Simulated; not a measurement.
**Ir: single-point calculation**

The run: single-point calculation of Ir (P6₃/mmc, 4 atoms in the cell). Method and program: DFT, PBE, PAW with the program's default frozen-core files, scalar-relativistic, no spin polarisation.

It belongs to a series of runs on one base structure; here: bulk in the slab's orientation, PAW files. Figures and captions count atoms from 1; the log counts them from 0 in places.

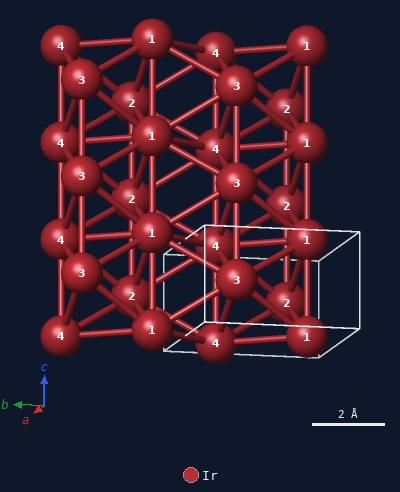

The structure as given in the input (ball-and-stick view of the cell of the calculation, repeated 1 × 2 × 3, seen at an oblique angle; atoms are numbered from 1 in the order of the input). An atom can appear more than once, as a periodic image. Near neighbours in the periodic cell (some may lie outside the picture): Ir has 12 Ir at 2.73 to 2.75 Å.

## Input
```yaml
crystal:
  lattice:
    - [0.0, 4.7608545807, 0.0]
    - [0.0, 0.0, 4.4541505768]
    - [2.7486806738, 0.0, 0.0]
  atoms:
    - { symbol: Ir, position: [0.333333333, 0.25, 0.0] }
    - { symbol: Ir, position: [0.833333333, 0.25, 0.5] }
    - { symbol: Ir, position: [0.166666667, 0.75, 0.5] }
    - { symbol: Ir, position: [0.666666667, 0.75, 0.0] }
kpoints:
  mp_grid: { grid: [7, 8, 12] }
scf:
  occupations: { method: fermi_dirac, width: 0.08 }
hamiltonian:
  xc: pbe
  pseudopotentials: { kind: paw }
output:
  forces: true
  stress: true
  eigenvalues: true
  write_density: true
  write_potential: true
  elf: true
  volumetric_format: npy
```

Command:
```bash
dft run input.yaml --threads 2 --pin off --max-ram 4096MiB --backend cpu --events-out ev --progress --plain --runs-dir out
```

## The program's output
```
Engine: dft, x86_64-unknown-linux-gnu
Pseudopotentials: kind: paw
Pseudopotential: Ir, paw, valence charge 17, recommended cutoff 420 eV (normal), Ir.paw
Functional definition: PBE
  parameter kappa = 0.804
  parameter beta = 0.06672455060314922
  exchange = pbe_x(kappa = kappa, mu = beta*pi^2/3)
  correlation = pbe_c(beta = beta)
Crystal: 4 atoms, lattice volume = 58.287 Å³
Basis set: ecut = 420 eV, 1149 PW (Γ), exchange–correlation on 64×60×40 points (8 copies of the dense FFT grid, shifted against one another)
Bands: 41, of which v1, the nominal top of the filled ones, is band 34 counted from 1 (33 counted from 0)
Symmetry: 16 space group operations
Space group: P63/mmc (ITA 194), of the structure as read, at distance tolerance 3.9e-5 Å
k-points: 140 of 672
Non-local potential: Ir, projectors of the file, l = 0: 3, l = 1: 2, l = 2: 2, l = 3: 1
PAW form: soft (Blöchl's): semilocal exchange-correlation on the pseudo side does not see the compensation charge
PAW one-centre angular grid: Ir, 590 points (default); XC on 64 Gauss nodes
Initial density: superposition of atomic densities (neutral atoms: chi_scale 0, normalization atom), corrected by the library's trained network
Initial wavefunctions: pseudopotential atomic-orbital guess
Functional: x = pbe(κ = 0.804, μ = 0.2195149727645171), c = pbe(β = 0.06672455060314922)
SCF iter   1: F=—  HF=-47740.982276 eV  |F-HF|=—  |Δ(HF+E_count)|=         —  Δρ=8.34e-3  dr2=1.28e-2  ethr=1.77e-3  ⟨swp⟩=5.4  Hψ=18690  notcnv=0  defer=2
preconditioner: auto → Kerker (q_TF=auto, 2.799 Å⁻¹)  [metal: Δε(μ)=0.007 eV  Ē_g=6.958 eV  σ=0.080 eV  W_gap=0.02  n_scr=20 (ndim 8)  ℏωp=29.2 eV  f_vac=0.000  D(μ)=4.80/eV (n_scr^D=54)]
SCF iter   2: F=—  HF=-47740.990433 eV  |F-HF|=—  |Δ(HF+E_count)|=   8.16e-3  Δρ=4.88e-3  dr2=4.46e-3  ethr=1.89e-5  ⟨swp⟩=2.0  Hψ=8858  notcnv=0  defer=2
SCF iter   3: F=—  HF=-47740.993770 eV  |F-HF|=—  |Δ(HF+E_count)|=   3.34e-3  Δρ=4.25e-4  dr2=4.66e-5  ethr=6.57e-6  ⟨swp⟩=2.0  Hψ=8237  notcnv=0  defer=2
SCF iter   4: F=—  HF=-47740.993854 eV  |F-HF|=—  |Δ(HF+E_count)|=   8.39e-5  Δρ=9.72e-5  dr2=4.27e-6  ethr=6.85e-8  ⟨swp⟩=2.2  Hψ=9123  notcnv=0  defer=2
SCF iter   5: F=—  HF=-47740.993855 eV  |F-HF|=—  |Δ(HF+E_count)|=   5.62e-7  Δρ=2.55e-5  dr2=2.73e-7  ethr=6.28e-9  ⟨swp⟩=2.0  Hψ=8097  notcnv=0  defer=2
SCF iter   6: F=-47740.993855 eV  HF=-47740.993855 eV  |F-HF|=3.75e-9  |Δ(HF+E_count)|=   2.26e-9  Δρ=5.25e-6  dr2=1.18e-8  ethr=1.47e-10  ⟨swp⟩=7.7  Hψ=32183  notcnv=0
SCF 1 converged in 6 iterations: F = -47740.993855 eV  dr2 = 1.18e-8
  greatest PAW one-centre occupation: 1.000 electrons in one spin orbital (limit 2), on the Ir atom at site 3 (counted from 0), in its partial waves of l = 0
SCF converged after 6 iterations
Free energy (F): -47740.993855 eV
Harris-Foulkes:  -47740.993855 eV  (|F-HF|=3.75e-9)
Internal energy: -47740.892387 eV  (E = F + TS)
E sigma→0 (E₀):  -47740.943121 eV
Entropy (-TS):   -0.101468 eV (-25.367 meV/atom)
Fermi energy:    25.000560 eV
--- Per-component energies (eV) ---
  E_band       = -383.573488
  E_kinetic    = 2489.574951
  E_local      = -4392.693802  (includes V_loc(G=0)·N_el)
  E_nonlocal   = 290.196739
  E_hartree    = 1677.838824
  E_xc         = -1071.017756
  E_vxc        = -1199.240397  (∫ρ·V_xc dr)
  E_paw        = -36893.345772  (= ΣΔE_a)
  E_vpaw       = -927.085563  (= ΣTr[D̂ρ^β])
  E_aug_tail   = 0.000222  (compensation charges beyond the density's cutoff)
  E_ewald      = -9841.445792
  E_smearing   = -0.101468  (= −TS)
  E_closure    = 0.000000  (closes the sum)
  Σ components = -47740.993855   (vs F -47740.993855, Δ=0.00e0)
--- Forces (eV/Å), atoms counted from 1 ---
  atom   1  Ir     0.00000000     0.00533004    -0.00000000
  atom   2  Ir     0.00000000     0.00533004    -0.00000000
  atom   3  Ir     0.00000000    -0.00533004     0.00000000
  atom   4  Ir     0.00000000    -0.00533004    -0.00000000
  max |Σ_I F_I| component: 1.39e-17 eV/Å
--- Stress (GPa, compression-positive) ---
       -0.042127       0.000000       0.000000
        0.000000      -0.069036       0.000000
        0.000000       0.000000      -0.014251
  P = ⅓ Tr σ = -0.0418 GPa (-0.418 kbar)
--- Band table (eV; the first three rows and the last of 140) ---
  k-point 0: bands = ["-67.8854", "-67.8286", "-67.8259", "-67.8090", "-25.1301", "-25.0311", "-24.9203", "-24.8196", "-24.6619", "-24.5834", "-24.5019", "-24.5005", "-24.4914", "-24.4055", "-24.3965", "-24.3952", "14.0679", "17.1055", "17.7015", "17.8003", "18.3589", "21.0265", "21.2183", "21.3083", "21.3090", "21.5673", "21.6608", "21.9398", "21.9404", "22.1317", "22.7029", "22.7038", "24.2414", "25.2614", "25.2624", "25.6786", "25.9362", "26.0798", "27.8570", "29.2750", "31.8270"]
  k-point 1: bands = ["-67.8828", "-67.8274", "-67.8247", "-67.8091", "-25.1185", "-25.0206", "-24.9100", "-24.8105", "-24.6816", "-24.5902", "-24.5269", "-24.5154", "-24.5113", "-24.4225", "-24.4104", "-24.4013", "14.2668", "17.2814", "17.9012", "17.9868", "18.3776", "20.8956", "20.9617", "21.4329", "21.4753", "21.5228", "21.5886", "21.8298", "22.0977", "22.1741", "22.5177", "22.5210", "23.3352", "25.3305", "25.6668", "25.7528", "25.8196", "26.4730", "28.0630", "29.4201", "31.7983"]
  k-point 2: bands = ["-67.8757", "-67.8239", "-67.8215", "-67.8095", "-25.0850", "-24.9910", "-24.8812", "-24.7843", "-24.7333", "-24.6109", "-24.5963", "-24.5796", "-24.5495", "-24.4870", "-24.4253", "-24.4183", "14.8382", "17.7573", "18.4144", "18.4404", "18.4706", "20.4459", "20.8336", "20.8941", "21.3861", "21.5628", "21.6108", "21.9363", "21.9833", "22.0803", "22.3057", "22.5980", "22.8586", "25.1593", "25.4666", "25.5696", "25.5729", "28.2067", "28.5803", "29.4875", "31.7038"]
  k-point 139: bands = ["-67.8188", "-67.8188", "-67.8188", "-67.8188", "-25.0729", "-25.0729", "-25.0729", "-25.0729", "-24.6075", "-24.6075", "-24.6075", "-24.6075", "-24.5709", "-24.5709", "-24.5709", "-24.5709", "17.4943", "17.4943", "17.4943", "17.4943", "19.2689", "19.2689", "19.2689", "19.2689", "22.8328", "22.8328", "22.8328", "22.8328", "24.0413", "24.0413", "24.0413", "24.0413", "25.8055", "25.8055", "25.8055", "25.8055", "27.1329", "27.1329", "27.1329", "27.1329", "32.4913"]
```

## File rho_z.tsv
```
# z_ang	rho[e/angstrom^3]
# format = dft-planar-average/11
# lattice	0.000000000	4.760854581	0.000000000
# lattice	0.000000000	0.000000000	4.454150577
# lattice	2.748680674	0.000000000	0.000000000
# sites	4
# site	77	0.000000000	1.586951525	1.113537644
# site	77	1.374340337	3.967378816	1.113537644
# site	77	1.374340337	0.793475765	3.340612933
# site	77	0.000000000	3.173903055	3.340612933
0.000000	1.444642e0
0.137434	1.402598e0
0.274868	1.277857e0
0.412302	1.092635e0
0.549736	9.164085e-1
0.687170	8.427073e-1
0.824604	9.164085e-1
0.962038	1.092635e0
1.099472	1.277857e0
1.236906	1.402598e0
1.374340	1.444642e0
1.511774	1.402598e0
1.649208	1.277857e0
1.786642	1.092635e0
1.924076	9.164085e-1
2.061511	8.427073e-1
2.198945	9.164085e-1
2.336379	1.092635e0
2.473813	1.277857e0
2.611247	1.402598e0
```

## File v_z.tsv
```
# z_ang	v_es[eV]	v_tot[eV]
# format = dft-planar-average/11
# xc	pbe
# density_cutoff_ev	1680
# datasets	Ir=:simpson_from_first_knot:soft
# lattice	0.000000000	4.760854581	0.000000000
# lattice	0.000000000	0.000000000	4.454150577
# lattice	2.748680674	0.000000000	0.000000000
# sites	4
# site	77	0.000000000	1.586951525	1.113537644
# site	77	1.374340337	3.967378816	1.113537644
# site	77	1.374340337	0.793475765	3.340612933
# site	77	0.000000000	3.173903055	3.340612933
0.000000	1.026339e1	-4.452641e0
0.137434	1.056975e1	-4.068247e0
0.274868	1.140230e1	-3.024921e0
0.412302	1.242715e1	-1.743935e0
0.549736	1.318291e1	-7.748332e-1
0.687170	1.344284e1	-4.249494e-1
0.824604	1.318291e1	-7.748332e-1
0.962038	1.242715e1	-1.743935e0
1.099472	1.140230e1	-3.024921e0
1.236906	1.056975e1	-4.068247e0
1.374340	1.026339e1	-4.452641e0
1.511774	1.056975e1	-4.068247e0
1.649208	1.140230e1	-3.024921e0
1.786642	1.242715e1	-1.743935e0
1.924076	1.318291e1	-7.748332e-1
2.061511	1.344284e1	-4.249494e-1
2.198945	1.318291e1	-7.748332e-1
2.336379	1.242715e1	-1.743935e0
2.473813	1.140230e1	-3.024921e0
2.611247	1.056975e1	-4.068247e0
```

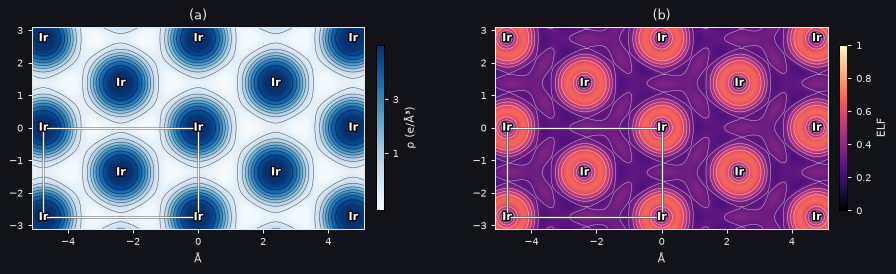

(a) valence charge density (pseudo); (b) ELF on the (010) plane of the calculation cell. The section cuts through Ir sites. Ir–Ir (2.75 Å): ρ is about 0.42 e/Å³ halfway; the ELF is about 0.35 at the midpoint (nearly free electrons, as in a simple metal). Away from the nuclei the density in this plane falls to 0.31 e/Å³ at its lowest. The strong features right at Ir lie inside the PAW spheres (semicore, d or f shells) and say nothing about bonding. The fields are those of the smooth PAW valence density.

## Summary

```json
{"quantity": "outcome", "value": "converged"}
{"quantity": "space group (tolerance 0.01 Å)", "value": "P6₃/mmc (194)"}
{"quantity": "electrons treated", "value": "68"}
{"quantity": "free energy", "value": "−47740.9939 eV"}
{"quantity": "Fermi energy", "value": "25.001 eV"}
{"quantity": "pressure", "value": "−0.04 GPa"}
{"quantity": "largest force (length of the vector)", "value": "0.005 eV/Å"}
{"quantity": "hardware", "value": "2 threads of Intel Xeon (Granite Rapids), 32 GiB of memory available, shared host"}
{"quantity": "wall time", "value": "4.1 s (CPU time 8 s)"}
{"quantity": "peak memory", "value": "0.53 GiB"}
```

## Remarks

Spin–orbit coupling is left out, which matters for Ir.
